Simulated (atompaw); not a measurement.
**Pseudopotential generation for S**

Sulfur (S, Z = 16), core [Ne], reference valence 3s1 3p5, valence charge 6. Level asked for: PAW (atompaw) potential, LDA (PW92), scalar-relativistic, made with atompaw 4.2.0.5.

### Input file
```
S 16
LDA-PW scalarrelativistic loggrid 1500 logderivrange -3 5 201
3 3 0 0 0 0
3 0 1
3 1 5
0 0 0
c
c
v
c
v
2
1.40 1.30 1.35 0.70
y
-0.4
n
y
4.65
n
y
-0.1
n
modrrkj vanderbiltortho sinc
3 0 troulliermartins
1.40
1.40
1.10
1.10
1.40
```

The lines that ask for output files, and the closing END, are left off the end of the input.

Hardware: 1 CPU thread, shared host.

Command:
```bash
atompaw < S.input > S.log
```

### Log
```
 Completed calculations for S (AE)

 Exchange-correlation type: LDA, Perdew-Wang correlation

 Radial integration grid is logarithmic
 r0 =   4.9965115E-04 h =   7.9944185E-03   n =      1500 rmax =   8.0000000E+01

 Scalar relativistic calculation

 AEatom converged in  31 iterations
   nz     =  16.00
   delta  =       9.653291094593E-17

 All Electron Orbital energies:
  n  l      occupancy      energy
  1  0      2.0000000E+00 -1.7629308E+02
  2  0      2.0000000E+00 -1.5594940E+01
  3  0      1.0000000E+00 -1.3196999E+00
  2  1      6.0000000E+00 -1.1603926E+01
  3  1      5.0000000E+00 -5.6212710E-01

 Total energy
   Total                    :     -794.91134170968849

 ---
 Completed calculations for S (SC)

 Exchange-correlation type: LDA, Perdew-Wang correlation

 Radial integration grid is logarithmic
 r0 =   4.9965115E-04 h =   7.9944185E-03   n =      1500 rmax =   8.0000000E+01

 Scalar relativistic calculation

 SCatom converged in   2 iterations
   nz     =  16.00
   delta  =       1.278471974655E-17

 Valence Electron Orbital energies:
  n  l      occupancy      energy
   3  0      1.0000000E+00 -1.3196999E+00
   3  1      5.0000000E+00 -5.6212710E-01

 Total energy
   Total                    :     -794.91134170972600
   Valence                  :      -62.72327186929290

 PAW parameters:
       lmax =            2
         rc =    1.4000393147673784
        irc =          994
   rc_shape =    1.3028105960524052
    rc_vloc =    1.3559618400231164
    rc_core =   0.70372149112685012
   Vloc: Norm-conserving Troullier-Martins with l= 3;e=   0.0000E+00
   Projector type: modified RKKJ projectors + Vanderbilt ortho.
   Sinc^2 compensation charge shape zeroed at   1.3028E+00

 Number of basis functions     5
 No.   n  nodes  l      Energy         Cp coeff         Occ
  1    3    2    0   -0.1319700E+01 -0.5237247E+00  0.1000000E+01
  2  999    3    0   -0.4000000E+00  0.5018459E+00  0.0000000E+00
  3    3    1    1   -0.5621271E+00 -0.2533107E+01  0.5000000E+01
  4  999    2    1    0.4650000E+01  0.7279222E-01  0.0000000E+00
  5  999    0    2   -0.1000000E+00  0.1092556E+02  0.0000000E+00

 Eigenvalues of overlap operator (in the basis of projectors):
    1       -3.79838198E-01
    2        5.16203387E-02
    3        2.06680108E+00
    4        3.01866135E+01
    5        1.32761488E+02

The overlap operator has at least one negative eigenvalue!
It might be not positive definite...
Program is stopping.
This probably means that your projectors are too similar
or that your PAW basis is incomplete.
Advice: try to change your input parameters (f.i. : reference energies).
```

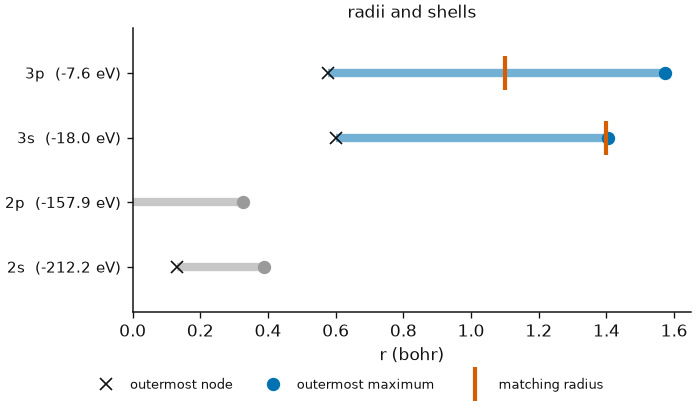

*Outer shells of the all-electron reference atom: each bar runs from the outermost node (or the nucleus) to the outermost maximum of u(r); the tick is the radius chosen for the pseudo-wave. Shells without a tick have no pseudo-wave of their own. Levels, nodes and maxima are from ld1.x, scalar-relativistic.*

- Radii against the shells: 3s: 1.40 bohr, between node and maximum; 3p: 1.10 bohr, between node and maximum.

### What the run reported

- outcome: ended with an error
- wall time: 0.92 s

### Diagnosis

The generator stopped with the message “atompaw: The overlap operator has at least one negative eigenvalue!”. In words: the overlap operator built from these waves and projectors is not positive definite.
